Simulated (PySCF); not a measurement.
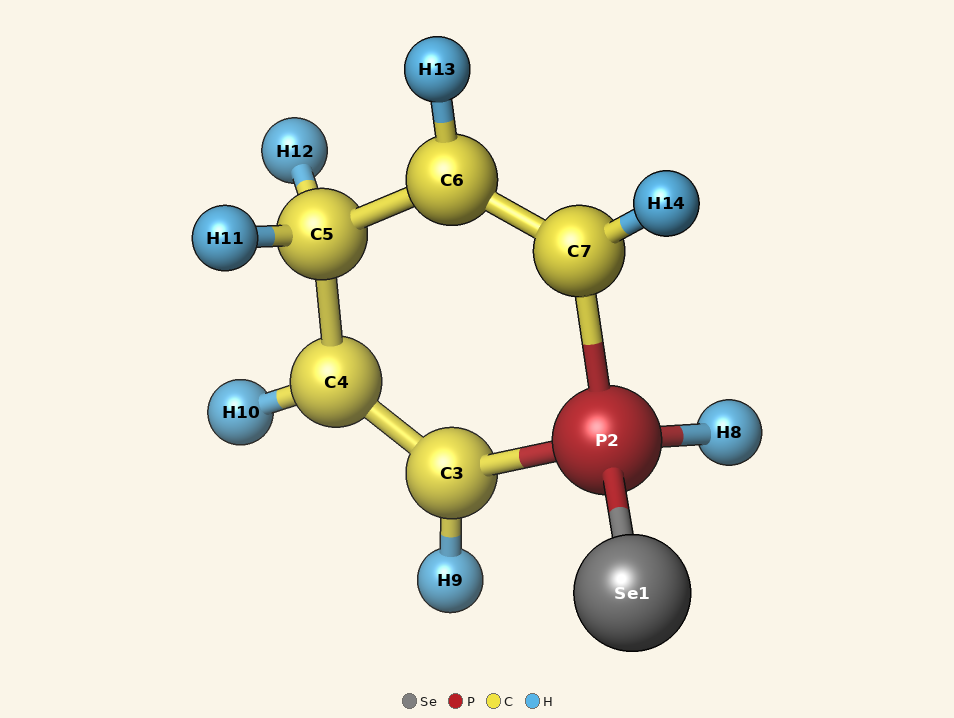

The computed structure is the end point of a GFN2-xTB optimisation. No frequency run is at hand to confirm it as a minimum. Method: B3LYP/pcJ-1 (pcSseg-1 on Se) indirect spin-spin coupling, non-relativistic, gas phase (PySCF 2.14.0). Isotopes: 13C, 1H, 31P.

Give the spin–spin coupling constants of these pairs, with the number of bonds between them: P2/H8, P2/C7, P2/C3, P2/C6, P2/H14, P2/C4, P2/H9, P2/H13, P2/H10, P2/C5.

```csv
pair,bonds apart,J (Hz)
"P2, H8",1,463.9
"P2, C7",1,64.4
"P2, C3",1,64.5
"P2, C6",2,−2.5
"P2, H14",2,25.2
"P2, C4",2,−2.5
"P2, H9",2,25.2
"P2, H13",3,34.5
"P2, H10",3,34.6
"P2, C5",3,24.2
```

The geometry is semi-empirical. Around P, Se such bond lengths and angles can be off by a tenth of an ångström or more and by several degrees, and values that hang on the shape move with them.

Timing: the PySCF run behind this (14 atoms in its input) took 95 s on one thread (processor not recorded).
